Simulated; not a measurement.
## Run report: Mg12O, molecular dynamics (part 1 of 4)

The run: molecular dynamics of Mg12O (slab, 13 atoms in the cell). Method and program: DFT PBEsol, scalar-relativistic, plane waves, PAW, no spin polarisation.

The input holds or restrains some coordinates. It belongs to a series of runs on one base structure; here: dynamics from the start.

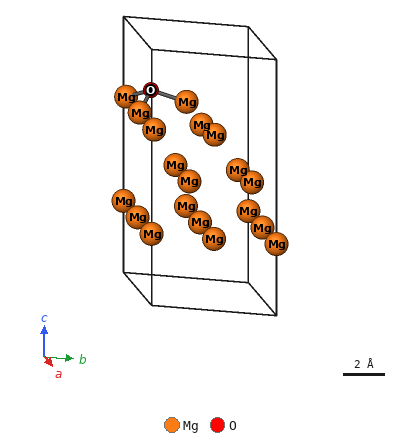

*The structure as given in the input (ball-and-stick view of the cell of the calculation, with the vacuum cut short, seen slightly off an axis; bonded neighbours outside the cell are drawn too).*

Results in brief:

| quantity | value |
| --- | --- |
| outcome | finished |
| mean temperature over the second half | 334 K |
| trajectory | 180 steps, 180 fs |
| ensemble | nvt_langevin |
| temperature in the input | 500.0 K |
| time step | 1 fs |
| electrons treated | 126 |
| potential energy (free energy of the electrons) (last step) | −23504.4653 eV |
| Fermi energy (last step) | 0.996 eV |
| largest force (length of the vector) (last step), held atoms and coordinates included | 0.931 eV/Å |
| hardware | 1 thread of Arm Neoverse V2, 24 GiB of memory available, shared host |
| wall time | 15 min |
| peak memory | 0.8 GiB |

Notes:

The k-point mesh is coarse for a cell of this size, so the results may not be converged. So short a trajectory is not equilibrated. The temperature stays far from the 500 K of the thermostat over the second half: the run isn't equilibrated.

The input:
```yaml
crystal:
  lattice:
    - [6.42, 0.0, 0.0]
    - [3.21, 5.559883, 0.0]
    - [0.0, 0.0, 16.21304]
  atoms:
    - { symbol: Mg, position: [0.0, 0.0, 0.0616787] }
    - { symbol: Mg, position: [0.5, 0.0, 0.0616787] }
    - { symbol: Mg, position: [0.0, 0.5, 0.0616787] }
    - { symbol: Mg, position: [0.5, 0.5, 0.0616787] }
    - { symbol: Mg, position: [-0.17173563, 0.34177772, 0.21868813] }
    - { symbol: Mg, position: [0.32982698, 0.34174191, 0.21867551] }
    - { symbol: Mg, position: [-0.17147454, 0.84292314, 0.23158779] }
    - { symbol: Mg, position: [0.3295311, 0.84080662, 0.21878938] }
    - { symbol: Mg, position: [-0.00172782, 0.0216404, 0.38778417] }
    - { symbol: Mg, position: [0.48040007, 0.02153879, 0.38778559] }
    - { symbol: Mg, position: [-0.00305119, 0.50585207, 0.38718248] }
    - { symbol: Mg, position: [0.49304923, 0.51372398, 0.36705798] }
    - { symbol: O, position: [0.15805275, 0.18427828, 0.42998809] }
basis:
  ecutwfc: 420.0
kpoints:
  mp_grid: { grid: [2, 2, 1] }
hamiltonian:
  xc: pbesol
scf:
  occupations: { method: fermi_dirac, width: 0.15 }
  lower_state_search: "off"
md:
  timestep: 1
  n_steps: 180
  ensemble: nvt_langevin
  temperature: 500.0
  initial_velocities: maxwell_boltzmann
  seed: 606368
  friction: 0.01
  constraints: [{ sites: [0, 1, 2, 3] }]
```

Launched with:
```bash
dft run input.yaml --threads 1 --pin off --max-ram 3072MiB --backend cpu --events-out ev --progress --plain --runs-dir out
```

What the program printed:
```
Warning: md: disabling space-group detection — thermal motion breaks the input geometry's symmetry, so no spatial operation reduces the k-mesh or symmetrises the density; time reversal is kept, so that k and −k are solved as one point where they differ and the mesh holds both, and exact exchange and, on two spinor components, a DFT+U term hold to it where the run has them: on two components no moment then forms, and a state that bears one, which a typed moment (crystal.atoms[].spin; refused beside efield: under a hybrid functional) reaches, can lie lower, under hf by electronvolts; crystal.symmetry.detect: false (a key that needs symmetry detection or time reversal refuses this as the deck is read) with time_reversal: false beside it drops time reversal too
band count auto-derived: 79 (N_el = 126.0; filled up to band 63; 76 by the electrons, moments and atoms)
Engine: dft, aarch64-unknown-linux-gnu
Pseudopotentials: kind: paw
Pseudopotential: Mg, paw, valence charge 10, recommended cutoff 420 eV (normal), Mg.paw
Pseudopotential: O, paw, valence charge 6, recommended cutoff 420 eV (normal), O.paw
Functional definition: PBEsol
  exchange = pbesol_x
  correlation = pbesol_c
Crystal: 13 atoms, lattice volume = 578.716 Å³
Basis set: ecut = 420 eV, 11299 PW (Γ), exchange–correlation on 90×90×240 points (8 copies of the dense FFT grid, shifted against one another)
Bands: 79, of which v1, the nominal top of the filled ones, is band 63 counted from 1 (62 counted from 0)
Symmetry: 1 space group operations
k-points: 4
Non-local potential: Mg, projectors of the file, l = 0: 3, l = 1: 2, l = 2: 1
Non-local potential: O, projectors of the file, l = 0: 2, l = 1: 2, l = 2: 1
PAW form: soft (Blöchl's): semilocal exchange-correlation on the pseudo side does not see the compensation charge
PAW frozen core: Mg, regenerated for the run's functional, and the local potential with it (the file was generated under x = pbe(κ = 0.804, μ = 0.2195149727645171), c = pbe(β = 0.06672455060314922))
PAW frozen core: O, regenerated for the run's functional, and the local potential with it (the file was generated under x = pbe(κ = 0.804, μ = 0.2195149727645171), c = pbe(β = 0.06672455060314922))
PAW one-centre angular grid: Mg, 110 points (default); XC on 64 Gauss nodes
PAW one-centre angular grid: O, 110 points (default); XC on 64 Gauss nodes
Initial density: superposition of atomic densities (neutral atoms: chi_scale 0, normalization atom), corrected by the library's trained network
Initial wavefunctions: pseudopotential atomic-orbital guess
Functional: x = pbesol(κ = 0.804, μ = 0.12345679012345678), c = pbesol(β = 0.046)
SCF iter   1: F=—  HF=-23505.040967 eV  |F-HF|=—  |Δ(HF+E_count)|=         —  Δρ=3.33e-3  dr2=1.54e-1  ethr=1.77e-3  ⟨swp⟩=13.0  Hψ=1729  notcnv=0
preconditioner: auto → LDOS  [insulator: Δε(μ)=0.559 eV  Ē_g=5.197 eV  σ=0.150 eV  W_gap=0.67  n_scr=94 (ndim 8)  ℏωp=8.2 eV  f_vac=0.433  D(μ)=3.47/eV (n_scr^D=4)  ε∞_Penn≈3.5  β→1.0]
SCF iter   2: F=—  HF=-23505.007648 eV  |F-HF|=—  |Δ(HF+E_count)|=   3.33e-2  Δρ=2.28e-3  dr2=3.30e-2  ethr=1.22e-4  ⟨swp⟩=3.2  Hψ=683  notcnv=0
SCF iter   3: F=—  HF=-23504.999989 eV  |F-HF|=—  |Δ(HF+E_count)|=   7.66e-3  Δρ=6.23e-4  dr2=2.13e-3  ethr=2.62e-5  ⟨swp⟩=2.0  Hψ=377  notcnv=0
SCF iter   4: F=—  HF=-23504.999758 eV  |F-HF|=—  |Δ(HF+E_count)|=   2.32e-4  Δρ=1.32e-4  dr2=1.61e-4  ethr=1.69e-6  ⟨swp⟩=2.0  Hψ=374  notcnv=0
SCF iter   5: F=—  HF=-23504.999748 eV  |F-HF|=—  |Δ(HF+E_count)|=   9.08e-6  Δρ=2.73e-5  dr2=1.25e-5  ethr=1.28e-7  ⟨swp⟩=2.0  Hψ=384  notcnv=0
SCF iter   6: F=—  HF=-23504.999722 eV  |F-HF|=—  |Δ(HF+E_count)|=   2.66e-5  Δρ=8.09e-6  dr2=7.65e-7  ethr=9.94e-9  ⟨swp⟩=2.0  Hψ=390  notcnv=0
SCF iter   7: F=—  HF=-23504.999722 eV  |F-HF|=—  |Δ(HF+E_count)|=   4.20e-7  Δρ=1.79e-6  dr2=5.77e-8  ethr=6.07e-10  ⟨swp⟩=2.0  Hψ=383  notcnv=0
SCF iter   8: F=-23504.999722 eV  HF=-23504.999722 eV  |F-HF|=3.49e-10  |Δ(HF+E_count)|=   1.47e-8  Δρ=5.04e-7  dr2=3.41e-9  ethr=1.03e-11  ⟨swp⟩=5.0  Hψ=958  notcnv=0
SCF 1 converged in 8 iterations: F = -23504.999722 eV  dr2 = 3.41e-9
  greatest PAW one-centre occupation: 1.000 electrons in one spin orbital (limit 2), on the Mg atom at site 11 (counted from 0), in its partial waves of l = 0
md step     0: t =     0.00 fs  T =   500.0 K  F+E_penalty+E_count = -23504.99972229 eV  E_kin = 0.581670 eV  (8 SCF iters)
Initial density: handed on by an earlier stage of this run
Initial wavefunctions: those handed on with the density
iter 1 solved again at ethr=3.70e-7 eV; its pass at ethr=3.10e-3 eV (dr2=4.67e-4 eV) is discarded
SCF iter   1: F=—  HF=-23504.999199 eV  |F-HF|=—  |Δ(HF+E_count)|=         —  Δρ=2.26e-4  dr2=4.86e-4  ethr=3.70e-7  ⟨swp⟩=3.0  Hψ=1472  notcnv=0
preconditioner: auto → LDOS  [insulator: Δε(μ)=0.526 eV  Ē_g=5.187 eV  σ=0.150 eV  W_gap=0.68  n_scr=94 (ndim 8)  ℏωp=8.2 eV  f_vac=0.434  D(μ)=3.75/eV (n_scr^D=4)  ε∞_Penn≈3.5  β→1.0]
SCF iter   2: F=—  HF=-23504.999110 eV  |F-HF|=—  |Δ(HF+E_count)|=   8.90e-5  Δρ=1.48e-4  dr2=1.88e-4  ethr=3.70e-7  ⟨swp⟩=2.5  Hψ=423  notcnv=0
SCF iter   3: F=—  HF=-23504.999046 eV  |F-HF|=—  |Δ(HF+E_count)|=   6.42e-5  Δρ=1.81e-5  dr2=2.30e-6  ethr=1.50e-7  ⟨swp⟩=2.0  Hψ=377  notcnv=0
SCF iter   4: F=—  HF=-23504.999016 eV  |F-HF|=—  |Δ(HF+E_count)|=   2.91e-5  Δρ=8.51e-6  dr2=3.66e-7  ethr=1.83e-9  ⟨swp⟩=2.5  Hψ=426  notcnv=0
SCF iter   5: F=—  HF=-23504.999016 eV  |F-HF|=—  |Δ(HF+E_count)|=   1.74e-8  Δρ=2.17e-6  dr2=2.76e-8  ethr=2.90e-10  ⟨swp⟩=2.5  Hψ=381  notcnv=0
SCF iter   6: F=-23504.999016 eV  HF=-23504.999016 eV  |F-HF|=7.93e-10  |Δ(HF+E_count)|=   5.00e-9  Δρ=3.32e-7  dr2=1.18e-9  ethr=1.03e-11  ⟨swp⟩=5.0  Hψ=926  notcnv=0
SCF 2 converged in 6 iterations: F = -23504.999016 eV  dr2 = 1.18e-9
md step     1: t =     1.00 fs  T =   474.8 K  F+E_penalty+E_count = -23504.99901649 eV  E_kin = 0.552323 eV  (6 SCF iters)
[... from here on the SCF iterations and repeated set-up lines of each step are left out, up to the last step ...]
SCF 3 converged in 6 iterations: F = -23504.996925 eV  dr2 = 1.15e-9
md step     2: t =     2.00 fs  T =   448.7 K  F+E_penalty+E_count = -23504.99692533 eV  E_kin = 0.522007 eV  (6 SCF iters)
md step     3: t =     3.00 fs  T =   471.2 K  F+E_penalty+E_count = -23504.99356474 eV  E_kin = 0.548117 eV  (6 SCF iters)
md step     4: t =     4.00 fs  T =   460.2 K  F+E_penalty+E_count = -23504.98890068 eV  E_kin = 0.535312 eV  (6 SCF iters)
md step     5: t =     5.00 fs  T =   495.0 K  F+E_penalty+E_count = -23504.98322365 eV  E_kin = 0.575848 eV  (4 SCF iters)
md step     6: t =     6.00 fs  T =   526.5 K  F+E_penalty+E_count = -23504.97612992 eV  E_kin = 0.612542 eV  (4 SCF iters)
md step     7: t =     7.00 fs  T =   521.0 K  F+E_penalty+E_count = -23504.96721147 eV  E_kin = 0.606126 eV  (4 SCF iters)
md step     8: t =     8.00 fs  T =   518.8 K  F+E_penalty+E_count = -23504.95655701 eV  E_kin = 0.603532 eV  (4 SCF iters)
md step     9: t =     9.00 fs  T =   492.1 K  F+E_penalty+E_count = -23504.94461615 eV  E_kin = 0.572498 eV  (3 SCF iters)
md step    10: t =    10.00 fs  T =   449.0 K  F+E_penalty+E_count = -23504.93235892 eV  E_kin = 0.522318 eV  (6 SCF iters)
md step    11: t =    11.00 fs  T =   420.5 K  F+E_penalty+E_count = -23504.92053195 eV  E_kin = 0.489169 eV  (4 SCF iters)
md step    12: t =    12.00 fs  T =   393.1 K  F+E_penalty+E_count = -23504.90946189 eV  E_kin = 0.457296 eV  (3 SCF iters)
md step    13: t =    13.00 fs  T =   388.7 K  F+E_penalty+E_count = -23504.89889022 eV  E_kin = 0.452149 eV  (4 SCF iters)
md step    14: t =    14.00 fs  T =   360.0 K  F+E_penalty+E_count = -23504.88843468 eV  E_kin = 0.418809 eV  (4 SCF iters)
md step    15: t =    15.00 fs  T =   322.8 K  F+E_penalty+E_count = -23504.87802135 eV  E_kin = 0.375499 eV  (3 SCF iters)
md step    16: t =    16.00 fs  T =   345.5 K  F+E_penalty+E_count = -23504.86740722 eV  E_kin = 0.401987 eV  (3 SCF iters)
md step    17: t =    17.00 fs  T =   351.2 K  F+E_penalty+E_count = -23504.85623111 eV  E_kin = 0.408532 eV  (4 SCF iters)
md step    18: t =    18.00 fs  T =   355.1 K  F+E_penalty+E_count = -23504.84443237 eV  E_kin = 0.413128 eV  (3 SCF iters)
md step    19: t =    19.00 fs  T =   334.4 K  F+E_penalty+E_count = -23504.83300635 eV  E_kin = 0.389020 eV  (4 SCF iters)
md step    20: t =    20.00 fs  T =   299.3 K  F+E_penalty+E_count = -23504.82195770 eV  E_kin = 0.348136 eV  (5 SCF iters)
md step    21: t =    21.00 fs  T =   271.4 K  F+E_penalty+E_count = -23504.81021760 eV  E_kin = 0.315677 eV  (4 SCF iters)
md step    22: t =    22.00 fs  T =   274.3 K  F+E_penalty+E_count = -23504.79802108 eV  E_kin = 0.319089 eV  (3 SCF iters)
md step    23: t =    23.00 fs  T =   282.4 K  F+E_penalty+E_count = -23504.78567818 eV  E_kin = 0.328538 eV  (4 SCF iters)
md step    24: t =    24.00 fs  T =   256.6 K  F+E_penalty+E_count = -23504.77307438 eV  E_kin = 0.298472 eV  (3 SCF iters)
md step    25: t =    25.00 fs  T =   247.4 K  F+E_penalty+E_count = -23504.76068405 eV  E_kin = 0.287783 eV  (3 SCF iters)
md step    26: t =    26.00 fs  T =   236.1 K  F+E_penalty+E_count = -23504.74823402 eV  E_kin = 0.274673 eV  (4 SCF iters)
md step    27: t =    27.00 fs  T =   242.7 K  F+E_penalty+E_count = -23504.73487289 eV  E_kin = 0.282297 eV  (3 SCF iters)
md step    28: t =    28.00 fs  T =   232.1 K  F+E_penalty+E_count = -23504.72097842 eV  E_kin = 0.269985 eV  (3 SCF iters)
md step    29: t =    29.00 fs  T =   235.1 K  F+E_penalty+E_count = -23504.70702895 eV  E_kin = 0.273549 eV  (3 SCF iters)
md step    30: t =    30.00 fs  T =   220.4 K  F+E_penalty+E_count = -23504.69389635 eV  E_kin = 0.256377 eV  (6 SCF iters)
md step    31: t =    31.00 fs  T =   239.0 K  F+E_penalty+E_count = -23504.68168550 eV  E_kin = 0.278070 eV  (3 SCF iters)
md step    32: t =    32.00 fs  T =   239.8 K  F+E_penalty+E_count = -23504.66925460 eV  E_kin = 0.279004 eV  (4 SCF iters)
md step    33: t =    33.00 fs  T =   228.9 K  F+E_penalty+E_count = -23504.65698519 eV  E_kin = 0.266264 eV  (3 SCF iters)
md step    34: t =    34.00 fs  T =   216.9 K  F+E_penalty+E_count = -23504.64574603 eV  E_kin = 0.252335 eV  (4 SCF iters)
md step    35: t =    35.00 fs  T =   199.9 K  F+E_penalty+E_count = -23504.63605172 eV  E_kin = 0.232510 eV  (3 SCF iters)
md step    36: t =    36.00 fs  T =   175.5 K  F+E_penalty+E_count = -23504.62820335 eV  E_kin = 0.204205 eV  (4 SCF iters)
md step    37: t =    37.00 fs  T =   168.1 K  F+E_penalty+E_count = -23504.62169117 eV  E_kin = 0.195590 eV  (4 SCF iters)
md step    38: t =    38.00 fs  T =   179.9 K  F+E_penalty+E_count = -23504.61603988 eV  E_kin = 0.209265 eV  (3 SCF iters)
md step    39: t =    39.00 fs  T =   204.6 K  F+E_penalty+E_count = -23504.61219370 eV  E_kin = 0.237994 eV  (3 SCF iters)
md step    40: t =    40.00 fs  T =   206.5 K  F+E_penalty+E_count = -23504.61006331 eV  E_kin = 0.240237 eV  (5 SCF iters)
md step    41: t =    41.00 fs  T =   194.6 K  F+E_penalty+E_count = -23504.60832798 eV  E_kin = 0.226331 eV  (4 SCF iters)
md step    42: t =    42.00 fs  T =   193.8 K  F+E_penalty+E_count = -23504.60646352 eV  E_kin = 0.225444 eV  (3 SCF iters)
md step    43: t =    43.00 fs  T =   181.3 K  F+E_penalty+E_count = -23504.60561170 eV  E_kin = 0.210869 eV  (3 SCF iters)
md step    44: t =    44.00 fs  T =   179.6 K  F+E_penalty+E_count = -23504.60625054 eV  E_kin = 0.208956 eV  (4 SCF iters)
md step    45: t =    45.00 fs  T =   194.8 K  F+E_penalty+E_count = -23504.60775890 eV  E_kin = 0.226597 eV  (3 SCF iters)
md step    46: t =    46.00 fs  T =   195.6 K  F+E_penalty+E_count = -23504.60927602 eV  E_kin = 0.227539 eV  (4 SCF iters)
md step    47: t =    47.00 fs  T =   201.3 K  F+E_penalty+E_count = -23504.61076892 eV  E_kin = 0.234203 eV  (3 SCF iters)
md step    48: t =    48.00 fs  T =   184.2 K  F+E_penalty+E_count = -23504.61175516 eV  E_kin = 0.214321 eV  (3 SCF iters)
md step    49: t =    49.00 fs  T =   168.4 K  F+E_penalty+E_count = -23504.61120653 eV  E_kin = 0.195915 eV  (3 SCF iters)
md step    50: t =    50.00 fs  T =   175.6 K  F+E_penalty+E_count = -23504.61008146 eV  E_kin = 0.204290 eV  (5 SCF iters)
md step    51: t =    51.00 fs  T =   161.8 K  F+E_penalty+E_count = -23504.60883933 eV  E_kin = 0.188255 eV  (4 SCF iters)
md step    52: t =    52.00 fs  T =   195.8 K  F+E_penalty+E_count = -23504.60681314 eV  E_kin = 0.227786 eV  (4 SCF iters)
md step    53: t =    53.00 fs  T =   196.5 K  F+E_penalty+E_count = -23504.60386740 eV  E_kin = 0.228604 eV  (3 SCF iters)
md step    54: t =    54.00 fs  T =   154.2 K  F+E_penalty+E_count = -23504.60126223 eV  E_kin = 0.179412 eV  (4 SCF iters)
md step    55: t =    55.00 fs  T =   158.2 K  F+E_penalty+E_count = -23504.59898097 eV  E_kin = 0.184020 eV  (4 SCF iters)
md step    56: t =    56.00 fs  T =   174.4 K  F+E_penalty+E_count = -23504.59643988 eV  E_kin = 0.202896 eV  (3 SCF iters)
md step    57: t =    57.00 fs  T =   169.5 K  F+E_penalty+E_count = -23504.59432900 eV  E_kin = 0.197209 eV  (3 SCF iters)
md step    58: t =    58.00 fs  T =   152.1 K  F+E_penalty+E_count = -23504.59269404 eV  E_kin = 0.176893 eV  (4 SCF iters)
md step    59: t =    59.00 fs  T =   160.9 K  F+E_penalty+E_count = -23504.59188858 eV  E_kin = 0.187198 eV  (3 SCF iters)
md step    60: t =    60.00 fs  T =   162.3 K  F+E_penalty+E_count = -23504.59153940 eV  E_kin = 0.188797 eV  (5 SCF iters)
md step    61: t =    61.00 fs  T =   181.8 K  F+E_penalty+E_count = -23504.59140135 eV  E_kin = 0.211472 eV  (3 SCF iters)
md step    62: t =    62.00 fs  T =   187.4 K  F+E_penalty+E_count = -23504.59192161 eV  E_kin = 0.217990 eV  (3 SCF iters)
md step    63: t =    63.00 fs  T =   196.3 K  F+E_penalty+E_count = -23504.59297903 eV  E_kin = 0.228332 eV  (3 SCF iters)
md step    64: t =    64.00 fs  T =   209.3 K  F+E_penalty+E_count = -23504.59370292 eV  E_kin = 0.243485 eV  (3 SCF iters)
md step    65: t =    65.00 fs  T =   250.6 K  F+E_penalty+E_count = -23504.59396973 eV  E_kin = 0.291544 eV  (3 SCF iters)
md step    66: t =    66.00 fs  T =   285.6 K  F+E_penalty+E_count = -23504.59397760 eV  E_kin = 0.332211 eV  (3 SCF iters)
```
